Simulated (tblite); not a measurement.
## Geometry relaxation of C5H8BrFO

C5H8BrFO, computed with GFN2-xTB geometry optimisation, gas phase (tblite 0.8.0).

It belongs to a series of runs on one base structure; here: H on C replaced by C2H5.

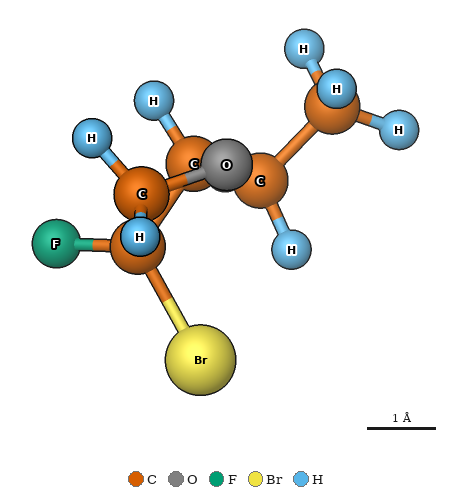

Figure 1. The input geometry (ball-and-stick view, seen at a tilt).

### Results in brief

```csv
quantity,value
outcome,converged
total energy,−752.3155 eV
hardware,"1 CPU thread, shared host"
wall time,1.9 s
peak memory,0.18 GiB
```

### Input
```
{"job": {"kind": "relax", "xc": "GFN2-xTB", "basis": "xTB"}, "charge": 0, "multiplicity": 1}
C      2.158100    -0.178700     0.569700
C      0.868000    -0.876300     0.141900
C     -0.129700     0.192000    -0.137100
O     -0.442200     1.045100     0.920300
C     -1.699400     1.183200     0.345600
C     -1.584500    -0.269700    -0.072600
F     -2.013400    -0.555100    -1.345200
Br    -1.999100    -1.555500     1.287000
H      1.840700     0.768400     1.085200
H      2.750300    -0.798000     1.266700
H      2.692400     0.040000    -0.391200
H      1.064500    -1.408400    -0.804600
H      0.532500    -1.622300     0.905100
H      0.125600     0.815500    -1.019700
H     -1.648000     1.825600    -0.552200
H     -2.523400     1.403300     1.057000
```

The first line tells a small driver script what to run in tblite; the rest is the geometry in Å.

Command:
```bash
OMP_NUM_THREADS=1 python <driver script> task.json out
```

### Output
```
step      E/eV     max force
  0    -751.22763    2.738
  1    -751.55806    1.278
  2    -751.71224    0.773
  3    -751.78912    0.649
  4    -751.85123    0.623
  5    -751.91217    0.633
  6    -751.96168    0.585
  7    -751.99723    0.498
  8    -752.02323    0.429
  9    -752.04122    0.309
 10    -752.05662    0.308
 11    -752.07354    0.290
 12    -752.09084    0.429
 13    -752.10778    0.497
 14    -752.12452    0.445
 15    -752.14092    0.353
 16    -752.15505    0.267
 17    -752.16772    0.305
 18    -752.18007    0.361
 19    -752.19111    0.318
 20    -752.20346    0.254
 21    -752.21769    0.297
 22    -752.23057    0.248
 23    -752.24006    0.190
 24    -752.24723    0.201
 25    -752.25400    0.238
 26    -752.26110    0.222
 27    -752.26724    0.193
 28    -752.27073    0.310
 29    -752.27453    0.188
 30    -752.27759    0.123
 31    -752.28098    0.088
 32    -752.28248    0.075
 33    -752.28398    0.093
 34    -752.28504    0.103
 35    -752.28621    0.084
 36    -752.28713    0.059
 37    -752.28776    0.062
 38    -752.28827    0.060
 39    -752.28893    0.079
 40    -752.28979    0.076
 41    -752.29074    0.077
 42    -752.29159    0.058
 43    -752.29229    0.065
 44    -752.29294    0.075
 45    -752.29364    0.065
 46    -752.29436    0.063
 47    -752.29515    0.080
 48    -752.29611    0.085
 49    -752.29726    0.088
 50    -752.29846    0.094
 51    -752.29950    0.082
 52    -752.30040    0.074
 53    -752.30134    0.082
 54    -752.30230    0.091
 55    -752.30318    0.073
 56    -752.30380    0.057
 57    -752.30432    0.060
 58    -752.30485    0.069
 59    -752.30549    0.080
 60    -752.30625    0.065
 61    -752.30701    0.063
 62    -752.30760    0.048
 63    -752.30806    0.060
 64    -752.30852    0.072
 65    -752.30917    0.071
 66    -752.31008    0.082
 67    -752.31117    0.077
 68    -752.31194    0.074
 69    -752.31263    0.067
 70    -752.31337    0.076
 71    -752.31408    0.068
 72    -752.31456    0.048
 73    -752.31487    0.040
 74    -752.31507    0.034
 75    -752.31519    0.021
 76    -752.31526    0.020
 77    -752.31531    0.018
 78    -752.31538    0.017
 79    -752.31543    0.013
 80    -752.31548    0.011
 81    -752.31550    0.011
 82    -752.31552    0.010
 83    -752.31554    0.009
```

### Trajectory as extended XYZ (Å, eV, eV/Å), 14 of the 84 frames kept, from step=0 to step=83
```
16
Properties=species:S:1:pos:R:3:forces:R:3 step=0 energy=-751.22763
C     2.1581   -0.1787    0.5697    0.1400   0.5230  -0.0830
C     0.8680   -0.8763    0.1419    1.2250  -0.8980   0.0130
C    -0.1297    0.1920   -0.1371    0.7290  -2.0550   0.4030
O    -0.4422    1.0451    0.9203    0.8630   1.8710   1.1140
C    -1.6994    1.1832    0.3456   -2.3590  -0.0120   1.1660
C    -1.5845   -0.2697   -0.0726    0.3220   0.9310  -2.5550
F    -2.0134   -0.5551   -1.3452   -0.9400  -0.6910   0.2740
Br   -1.9991   -1.5555    1.2870   -0.2960   0.1520  -0.4000
H     1.8407    0.7684    1.0852    0.7210  -0.8590  -0.4240
H     2.7503   -0.7980    1.2667   -0.1630   0.4540  -0.6170
H     2.6924    0.0400   -0.3912    0.0040   0.0750   1.2780
H     1.0645   -1.4084   -0.8046   -0.2480  -0.1140   0.3570
H     0.5325   -1.6223    0.9051    0.1880   0.7810  -0.5580
H     0.1256    0.8155   -1.0197   -0.2090  -0.6090   0.0080
H    -1.6480    1.8256   -0.5522   -0.4730   0.0780   0.3970
H    -2.5234    1.4033    1.0570    0.4960   0.3730  -0.3720
16
Properties=species:S:1:pos:R:3:forces:R:3 step=6 energy=-751.96168
C     2.2015   -0.1833    0.5684    0.1740   0.1460   0.0040
C     0.9321   -0.9069    0.1420    0.0650  -0.0750   0.1550
C    -0.1137    0.1419   -0.1089   -0.1880  -0.3670  -0.4120
O    -0.4401    1.1178    0.8913    0.0200  -0.0440   0.0390
C    -1.7606    1.1930    0.3699   -0.3170   0.0490  -0.0690
C    -1.5904   -0.2237   -0.1791   -0.2830   0.0800   0.1200
F    -2.1571   -0.6250   -1.3478    0.1540   0.3630   0.1850
Br   -2.0609   -1.5170    1.1730   -0.2360  -0.2580   0.1290
H     1.9197    0.7338    1.0842    0.0690  -0.0960   0.1120
H     2.8079   -0.7825    1.2356    0.0710  -0.0970  -0.0240
H     2.7900    0.0974   -0.3002    0.0830  -0.0260  -0.0140
H     1.0665   -1.4770   -0.7898    0.0130   0.1170   0.2770
H     0.5789   -1.5922    0.9120    0.1630  -0.0050   0.1270
H     0.1389    0.6862   -1.0148    0.1550   0.2200  -0.5190
H    -1.7772    1.8927   -0.4693   -0.1740   0.2550  -0.1180
H    -2.5432    1.4537    1.0895    0.2300  -0.2620   0.0070
16
Properties=species:S:1:pos:R:3:forces:R:3 step=13 energy=-752.10778
C     2.2452   -0.1755    0.5798    0.0380   0.0460   0.0400
C     0.9576   -0.8886    0.1804   -0.1330  -0.0340  -0.0250
C    -0.1262    0.1186   -0.1739   -0.1120  -0.0480  -0.0410
O    -0.4265    1.1540    0.7795    0.0960   0.1060   0.0390
C    -1.7876    1.2028    0.3558    0.0250  -0.0700   0.1040
C    -1.6301   -0.2086   -0.2056   -0.0990  -0.0850   0.2100
F    -2.2336   -0.5199   -1.3736    0.1590   0.0250   0.0900
Br   -2.1814   -1.5674    1.1424    0.1440   0.2520  -0.4040
H     1.9944    0.7094    1.1537    0.0160   0.0900   0.0500
H     2.8584   -0.8178    1.1988    0.0490  -0.1350   0.0710
H     2.8422    0.1123   -0.2788   -0.0900   0.1040  -0.1330
H     1.1141   -1.5120   -0.7021    0.0200  -0.0520   0.0020
H     0.6525   -1.5456    0.9948   -0.2090   0.1320   0.0790
H     0.1343    0.6110   -1.1246   -0.0010  -0.0910  -0.0880
H    -1.9161    1.9600   -0.4342   -0.0800  -0.1800   0.0560
H    -2.5047    1.3761    1.1637    0.1770  -0.0610  -0.0490
16
Properties=species:S:1:pos:R:3:forces:R:3 step=19 energy=-752.19111
C     2.2611   -0.1674    0.5991   -0.0950  -0.0230  -0.0290
C     0.9556   -0.8664    0.2237   -0.1800   0.0410  -0.0260
C    -0.1223    0.1092   -0.2295    0.0490   0.2190   0.0630
O    -0.3748    1.2167    0.6602    0.0510   0.1190  -0.0460
C    -1.7730    1.1932    0.3839    0.0800  -0.0170   0.0040
C    -1.6288   -0.1957   -0.2021    0.0600  -0.1740  -0.0900
F    -2.2278   -0.4136   -1.3931   -0.0260  -0.0790  -0.2170
Br   -2.2316   -1.5743    1.0050    0.0270  -0.3010   0.1000
H     2.0668    0.6998    1.2220   -0.0580   0.0100   0.0190
H     2.8798   -0.8669    1.1551    0.0700   0.0540  -0.0470
H     2.7972    0.1507   -0.2904    0.0090   0.0550   0.0000
H     1.1496   -1.5547   -0.6006   -0.1120  -0.1320   0.0550
H     0.6027   -1.4307    1.0882   -0.0980   0.0080  -0.0050
H     0.0995    0.5012   -1.2370    0.1270  -0.0290   0.0650
H    -2.0523    1.9166   -0.3907   -0.0040   0.1010   0.0800
H    -2.4092    1.2913    1.2624    0.1000   0.1490   0.0740
16
Properties=species:S:1:pos:R:3:forces:R:3 step=26 energy=-752.26110
C     2.2456   -0.1611    0.6060   -0.0670  -0.0640  -0.0410
C     0.9195   -0.8495    0.2735   -0.0090   0.0100   0.0630
C    -0.1094    0.1233   -0.2807    0.1250   0.0260   0.0050
O    -0.3370    1.3026    0.5140   -0.0370  -0.1840  -0.0410
C    -1.7517    1.1824    0.4033    0.0590   0.0780  -0.0140
C    -1.6147   -0.2014   -0.2226    0.1640   0.0960  -0.1150
F    -2.1935   -0.3613   -1.4396   -0.0870   0.0210   0.0280
Br   -2.2175   -1.6947    0.8741    0.0810   0.0570  -0.0260
H     2.0811    0.6776    1.2811   -0.0350  -0.0960  -0.0710
H     2.9166   -0.8759    1.0819   -0.0770   0.0760  -0.0200
H     2.7293    0.2094   -0.2967   -0.0810   0.0060   0.0290
H     1.0838   -1.6382   -0.4681   -0.0540   0.0640   0.0650
H     0.5064   -1.3104    1.1735    0.1090   0.0240   0.0650
H     0.1517    0.4195   -1.3091   -0.0020  -0.0380   0.0450
H    -2.1654    1.9115   -0.2998   -0.0490   0.0280  -0.0490
H    -2.2523    1.2750    1.3653   -0.0420  -0.1010   0.0790
16
Properties=species:S:1:pos:R:3:forces:R:3 step=32 energy=-752.28248
C     2.2282   -0.1639    0.6026    0.0460   0.0530   0.0130
C     0.8950   -0.8396    0.3163    0.0500  -0.0320   0.0080
C    -0.0940    0.1258   -0.3127   -0.0070  -0.0700  -0.0190
O    -0.3182    1.3364    0.4263   -0.0100  -0.0250  -0.0050
C    -1.7320    1.1779    0.4085   -0.0490   0.0060   0.0290
C    -1.5964   -0.1883   -0.2556   -0.0450   0.0440  -0.0200
F    -2.2046   -0.3036   -1.4639    0.0190   0.0300  -0.0070
Br   -2.1821   -1.7247    0.7854    0.0070   0.0170   0.0250
H     2.0785    0.6487    1.3061    0.0040   0.0750  -0.0020
H     2.9226   -0.8767    1.0386   -0.0080  -0.0190  -0.0160
H     2.6660    0.2407   -0.3054    0.0010   0.0010  -0.0380
H     1.0359   -1.6745   -0.3721   -0.0380  -0.0550  -0.0010
H     0.4954   -1.2275    1.2545   -0.0520   0.0180   0.0090
H     0.1917    0.3590   -1.3476    0.0690   0.0100   0.0060
H    -2.2350    1.9067   -0.2379    0.0550   0.0070   0.0290
H    -2.1584    1.2126    1.4129   -0.0400  -0.0590  -0.0100
16
Properties=species:S:1:pos:R:3:forces:R:3 step=38 energy=-752.28827
C     2.2244   -0.1573    0.5979    0.0000  -0.0110  -0.0150
C     0.8908   -0.8431    0.3258   -0.0140   0.0020   0.0080
C    -0.0903    0.1197   -0.3187   -0.0120   0.0030   0.0000
O    -0.3149    1.3291    0.4239   -0.0110   0.0050   0.0340
C    -1.7298    1.1718    0.4131   -0.0110   0.0000  -0.0050
C    -1.5951   -0.1836   -0.2706   -0.0160  -0.0020   0.0080
F    -2.2060   -0.2855   -1.4772    0.0200  -0.0180   0.0120
Br   -2.1715   -1.7201    0.7799   -0.0400  -0.0060  -0.0440
H     2.0794    0.6634    1.2965    0.0000  -0.0200  -0.0340
H     2.9203   -0.8723    1.0280    0.0220   0.0310   0.0050
H     2.6516    0.2449   -0.3174   -0.0040  -0.0330  -0.0140
H     1.0170   -1.6948   -0.3476    0.0250   0.0100   0.0420
H     0.4819   -1.2072    1.2699    0.0110   0.0110   0.0190
H     0.2232    0.3501   -1.3460   -0.0100   0.0330  -0.0040
H    -2.2281    1.9152   -0.2193    0.0150  -0.0030   0.0410
H    -2.1607    1.1787    1.4181    0.0240  -0.0030  -0.0530
16
Properties=species:S:1:pos:R:3:forces:R:3 step=45 energy=-752.29364
C     2.2254   -0.1543    0.5848   -0.0340  -0.0100  -0.0090
C     0.8834   -0.8401    0.3542   -0.0240   0.0170  -0.0120
C    -0.0860    0.1143   -0.3236   -0.0090   0.0120   0.0210
O    -0.3119    1.3259    0.4173    0.0190  -0.0030   0.0010
C    -1.7244    1.1610    0.4198   -0.0070  -0.0240  -0.0060
C    -1.5949   -0.1790   -0.2924    0.0290  -0.0550   0.0200
F    -2.1949   -0.2606   -1.5049    0.0260   0.0370  -0.0160
Br   -2.2004   -1.7321    0.7205    0.0090  -0.0020  -0.0290
H     2.0912    0.6777    1.2707    0.0340   0.0220  -0.0370
H     2.9367   -0.8561    1.0119   -0.0140   0.0140   0.0010
H     2.6254    0.2282   -0.3516    0.0140  -0.0220   0.0220
H     1.0066   -1.7240   -0.2743   -0.0350  -0.0010  -0.0180
H     0.4662   -1.1525    1.3135    0.0420  -0.0010   0.0140
H     0.2425    0.3460   -1.3470   -0.0010  -0.0200   0.0350
H    -2.2345    1.9256   -0.1712   -0.0280   0.0210  -0.0470
H    -2.1381    1.1291    1.4283   -0.0200   0.0170   0.0580
16
Properties=species:S:1:pos:R:3:forces:R:3 step=51 energy=-752.29950
C     2.2263   -0.1533    0.5622    0.0470  -0.0030  -0.0060
C     0.8787   -0.8410    0.3769    0.0320   0.0140   0.0160
C    -0.0883    0.1111   -0.2984    0.0230   0.0420   0.0100
O    -0.3213    1.3111    0.4555   -0.0130   0.0350  -0.0200
C    -1.7348    1.1500    0.4296    0.0280   0.0240   0.0080
C    -1.5947   -0.1823   -0.3003    0.0090   0.0650  -0.0040
F    -2.1563   -0.2327   -1.5343   -0.0240   0.0170   0.0150
Br   -2.2293   -1.7473    0.6617    0.0190  -0.0420   0.0050
H     2.1119    0.7183    1.2015   -0.0330  -0.0110  -0.0120
H     2.9380   -0.8332    1.0198    0.0090  -0.0320   0.0200
H     2.6251    0.1783   -0.3923    0.0170  -0.0240  -0.0500
H     0.9748   -1.7359   -0.2410    0.0170  -0.0120   0.0230
H     0.4895   -1.1278    1.3554   -0.0310  -0.0190  -0.0110
H     0.2530    0.3561   -1.3139    0.0150  -0.0150   0.0050
H    -2.2269    1.9277   -0.1635   -0.0350  -0.0430   0.0190
H    -2.1532    1.1100    1.4372   -0.0800   0.0030  -0.0180
16
Properties=species:S:1:pos:R:3:forces:R:3 step=57 energy=-752.30432
C     2.2375   -0.1584    0.5412   -0.0040  -0.0080   0.0150
C     0.8808   -0.8377    0.3960   -0.0040  -0.0220   0.0070
C    -0.0845    0.1192   -0.2758   -0.0050  -0.0090  -0.0160
O    -0.3323    1.3143    0.4820   -0.0280   0.0090   0.0230
C    -1.7448    1.1464    0.4399   -0.0430   0.0000   0.0040
C    -1.5896   -0.1759   -0.3025   -0.0280   0.0190  -0.0160
F    -2.1356   -0.2011   -1.5452   -0.0060  -0.0100   0.0090
Br   -2.2363   -1.7656    0.6151    0.0410   0.0020   0.0080
H     2.1217    0.7429    1.1374    0.0310   0.0020  -0.0030
H     2.9426   -0.8222    1.0325    0.0090  -0.0020  -0.0020
H     2.6351    0.1235   -0.4318    0.0000  -0.0460   0.0210
H     0.9565   -1.7437   -0.2083    0.0100  -0.0020  -0.0220
H     0.5021   -1.1149    1.3813   -0.0110   0.0330   0.0190
H     0.2715    0.3630   -1.2851    0.0090   0.0510  -0.0310
H    -2.2378    1.9213   -0.1554   -0.0080  -0.0070  -0.0090
H    -2.1945    1.0979    1.4348    0.0360  -0.0090  -0.0070
16
Properties=species:S:1:pos:R:3:forces:R:3 step=64 energy=-752.30852
C     2.2473   -0.1730    0.5270    0.0030   0.0080  -0.0260
C     0.8773   -0.8321    0.4086    0.0060   0.0160   0.0030
C    -0.0841    0.1374   -0.2578    0.0040  -0.0250  -0.0070
O    -0.3554    1.3109    0.5273    0.0090   0.0170  -0.0180
C    -1.7657    1.1409    0.4460   -0.0210  -0.0230  -0.0020
C    -1.5872   -0.1691   -0.3118    0.0060  -0.0430   0.0130
F    -2.1250   -0.1893   -1.5580    0.0250  -0.0120   0.0360
Br   -2.2084   -1.7805    0.5886    0.0040   0.0090  -0.0090
H     2.1495    0.7672    1.0646    0.0240  -0.0270   0.0000
H     2.9458   -0.8157    1.0556   -0.0510  -0.0160   0.0160
H     2.6498    0.0343   -0.4619    0.0260   0.0130   0.0030
H     0.9406   -1.7443   -0.1911   -0.0480   0.0440   0.0310
H     0.5034   -1.0901    1.4019    0.0100   0.0130  -0.0240
H     0.2878    0.4131   -1.2538   -0.0080   0.0240  -0.0130
H    -2.2481    1.9149   -0.1598    0.0100   0.0210   0.0230
H    -2.2353    1.0843    1.4309    0.0000  -0.0180  -0.0260
16
Properties=species:S:1:pos:R:3:forces:R:3 step=70 energy=-752.31337
C     2.2613   -0.1894    0.5114    0.0000  -0.0170   0.0230
C     0.8696   -0.8031    0.4248   -0.0230   0.0340  -0.0290
C    -0.0804    0.1642   -0.2597   -0.0230   0.0390   0.0100
O    -0.3763    1.3335    0.5255   -0.0180  -0.0330  -0.0070
C    -1.7836    1.1272    0.4521    0.0290   0.0160  -0.0020
C    -1.5772   -0.1688   -0.3217    0.0040   0.0070  -0.0040
F    -2.1123   -0.1793   -1.5673    0.0060  -0.0070  -0.0450
Br   -2.1690   -1.8082    0.5439   -0.0150   0.0060   0.0180
H     2.2072    0.7718    1.0163   -0.0140   0.0000  -0.0220
H     2.9215   -0.8407    1.0759    0.0380  -0.0240  -0.0230
H     2.6752   -0.0394   -0.4835    0.0160  -0.0040   0.0330
H     0.8914   -1.7368   -0.1423    0.0050   0.0210  -0.0100
H     0.5002   -1.0212    1.4297    0.0030   0.0420  -0.0270
H     0.2951    0.4544   -1.2520    0.0110  -0.0540   0.0520
H    -2.2848    1.9042   -0.1342   -0.0140  -0.0220   0.0100
H    -2.2455    1.0406    1.4371   -0.0050  -0.0050   0.0220
16
Properties=species:S:1:pos:R:3:forces:R:3 step=77 energy=-752.31531
C     2.2682   -0.1985    0.5069    0.0050   0.0040   0.0030
C     0.8638   -0.7848    0.4372    0.0030   0.0050  -0.0020
C    -0.0806    0.1749   -0.2634    0.0060   0.0170   0.0040
O    -0.3860    1.3480    0.5102   -0.0140  -0.0010  -0.0020
C    -1.7903    1.1190    0.4578    0.0000  -0.0050  -0.0070
C    -1.5752   -0.1663   -0.3321    0.0140  -0.0030  -0.0020
F    -2.1022   -0.1640   -1.5821    0.0000  -0.0010  -0.0030
Br   -2.1628   -1.8193    0.5116   -0.0130   0.0100   0.0070
H     2.2336    0.7706    0.9978    0.0110  -0.0010   0.0000
H     2.9215   -0.8576    1.0717   -0.0010   0.0030  -0.0010
H     2.6833   -0.0684   -0.4899   -0.0080  -0.0020  -0.0010
H     0.8688   -1.7316   -0.1068   -0.0030  -0.0080  -0.0050
H     0.4955   -0.9661    1.4489   -0.0020  -0.0110   0.0000
H     0.3057    0.4504   -1.2537    0.0070  -0.0020   0.0050
H    -2.3170    1.8936   -0.1079   -0.0100  -0.0050   0.0020
H    -2.2338    1.0092    1.4499    0.0060   0.0000   0.0030
16
Properties=species:S:1:pos:R:3:forces:R:3 step=83 energy=-752.31554
C     2.2701   -0.1996    0.5068   -0.0010   0.0000  -0.0020
C     0.8638   -0.7823    0.4385    0.0030  -0.0040   0.0080
C    -0.0798    0.1778   -0.2629    0.0020  -0.0030   0.0030
O    -0.3892    1.3518    0.5072   -0.0020   0.0060   0.0010
C    -1.7926    1.1176    0.4573   -0.0020   0.0030   0.0010
C    -1.5738   -0.1664   -0.3334   -0.0030   0.0040   0.0000
F    -2.0993   -0.1636   -1.5842    0.0040  -0.0040   0.0020
Br   -2.1668   -1.8166    0.5119    0.0010   0.0000   0.0000
H     2.2413    0.7702    0.9965   -0.0030   0.0000  -0.0030
H     2.9223   -0.8595    1.0721   -0.0010  -0.0040  -0.0040
H     2.6833   -0.0729   -0.4912   -0.0010   0.0000   0.0020
H     0.8660   -1.7296   -0.1058    0.0020   0.0050  -0.0010
H     0.4955   -0.9649    1.4499    0.0000  -0.0010   0.0010
H     0.3095    0.4517   -1.2523   -0.0010   0.0020  -0.0030
H    -2.3260    1.8895   -0.1056    0.0010   0.0020   0.0000
H    -2.2319    1.0057    1.4513    0.0020  -0.0050  -0.0050
```

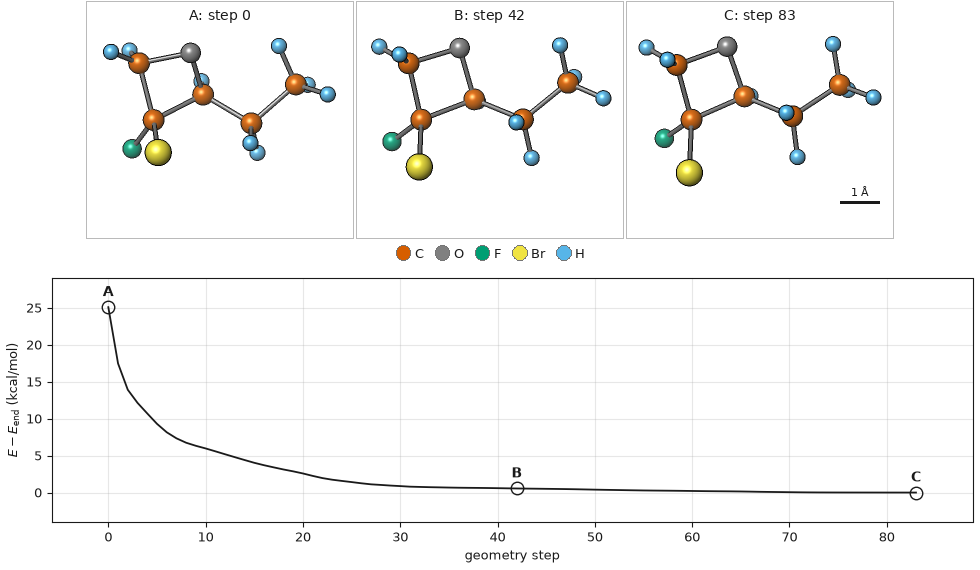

Figure 2. Frames of the relaxation (ball-and-stick view, seen at a tilt) above the curves, on which the letters mark them (steps are counted from 0).

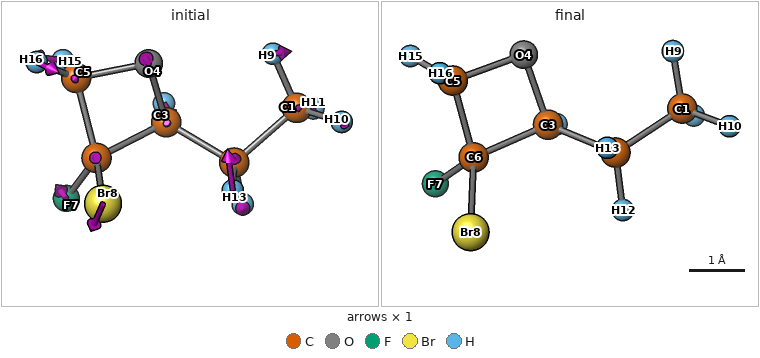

Figure 3. Before (left) and after (right) the relaxation, at one scale (ball-and-stick view, seen at a tilt). The pink arrows give the displacements, at true length. H13 moves most after the best rigid fit: 0.86 Å. Largest moves by element: H 0.86 Å, Br 0.84 Å, O 0.52 Å, F 0.47 Å, C 0.32 Å. Among the contacts that change: C3–O4 1.394 → 1.438 Å, O4–C5 1.389 → 1.424 Å, C1–H11 1.121 → 1.088 Å, C6–Br8 1.917 → 1.947 Å. Among the angles that change: F7–C6–Br8 116.8° → 106.5°, C3–C6–C5 78.1° → 85.8°, C3–O4–C5 87.1° → 93.4°. Over 83 geometry steps the energy falls by 25.1 kcal/mol. The largest force component goes from 2.6 to 0.008 eV/Å. (Atoms are counted from 1 in the order of the input.)

Hardware used: one thread of AMD EPYC. The machine was shared with other jobs.
